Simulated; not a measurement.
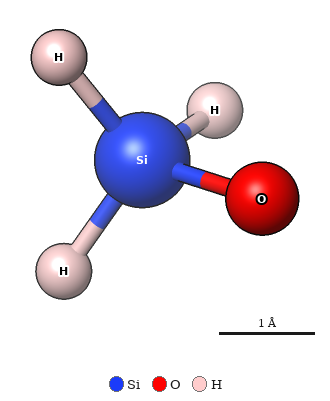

The structure as given in the input (ball-and-stick view, seen at a tilt). Bond lengths as drawn: H–Si 1.49 to 1.50 Å and O–Si 1.67 Å.

# Run report: SiH3O, single-point calculation

System: SiH3O, multiplicity 2.
Method: wB97M-V/def2-SVP, UKS.

The geometry was optimised with r2SCAN/def2-SVP.

## The input
```yaml
crystal:
  periodic: [false, false, false]
  atoms:
    - {symbol: Si, position_ang: [-0.759923, 1.098465, -0.938182]}
    - {symbol: O, position_ang: [0.605862, 0.262215, -0.458540]}
    - {symbol: H, position_ang: [-1.819655, 0.221518, -1.517962]}
    - {symbol: H, position_ang: [-0.178326, 1.964175, -2.020461]}
    - {symbol: H, position_ang: [-1.334458, 1.962228, 0.135145]}
basis:
  gaussian: {orbitals: def2-SVP}
magnetization: {spin_polarized: true, initial_magnetization: 1}
hamiltonian: {xc: {name: wB97M-V}}
```

Machine: 1 thread of Arm Neoverse V2, 24 GiB of memory available, shared host.

Launched with:
```bash
dft run run.yaml --threads 1 --pin off --max-ram 3480MiB --events-out events.jsonl --progress --plain --runs-dir runs
```

## What the program printed
```
Functional definition: wB97M-V
  name "wB97M-V"
  parameter omega = 0.3/bohr
  parameter cx = 0.15
  parameter cx01 = 1.007
  parameter cx10 = 0.259
  parameter css00 = 0.443
  parameter css04 = -1.437
  parameter css10 = -4.535
  parameter css20 = -3.390
  parameter css43 = 4.278
  parameter cos00 = 1.000
  parameter cos10 = 1.358
  parameter cos20 = 2.924
  parameter cos21 = -8.812
  parameter cos60 = -1.390
  parameter cos61 = 9.142
  parameter b = 6.0
  parameter c = 0.01
  gx(w, u) = 1 - cx + cx01*u + cx10*w
  gss(w, u) = css00 + css04*u^4 + css10*w + css20*w^2 + css43*w^4*u^3
  gos(w, u) = cos00 + cos10*w + (cos20 + cos21*u)*w^2 + (cos60 + cos61*u)*w^6
  exchange = spin_sum(e_x_unif_sr(omega)*gx(b97_w, b97_u_x)) + cx*exact_x_sr(omega) + exact_x_lr(omega)
  correlation = spin_sum(e_c_pw_mod_same_spin*gss(b97_w, b97_u_same))
      + integral(e_c_pw_mod_opposite_spin*gos(b97_w_opposite, b97_u_opposite)) + vv10(b, c)
449 factors; integrals over basis functions are off by at most 1.1e-3 eV
154 factors; integrals over basis functions are off by at most 6.9e-6 eV
mean field evaluation 1: about -9960.6974 eV, gradient 3.2e1 eV
mean field evaluation 2: about -9955.5751 eV, gradient 5.0e1 eV
mean field evaluation 4: about -9965.9088 eV, gradient 1.6e0 eV
mean field evaluation 8: about -9966.0136 eV, gradient 1.7e-1 eV
mean field evaluation 16: about -9966.0146 eV, gradient 3.4e-3 eV
mean field evaluation 32: about -9966.0146 eV, gradient 1.8e-5 eV
mean field -9966.01455993 eV, -366.2442798701 hartree, gradient 9.6e-6 eV, S^2 0.753831; 2 other end points of the search recorded, 0 dependent functions left out
reference -9966.01459046 eV, -366.2442809920 hartree; 13, 12 occupied and 34, 35 virtual orbitals, 449 factors
Total energy: -9966.01459046 eV, -366.2442809920 hartree
```

## Key numbers

```json
{"quantity": "outcome", "value": "converged"}
{"quantity": "total energy", "value": "−366.244281 hartree"}
{"quantity": "basis functions", "value": "47"}
{"quantity": "⟨S²⟩", "value": "0.754"}
{"quantity": "SCF solution under orbital rotations", "value": "stable"}
{"quantity": "wall time", "value": "9.6 s"}
{"quantity": "peak memory", "value": "0.18 GiB"}
```
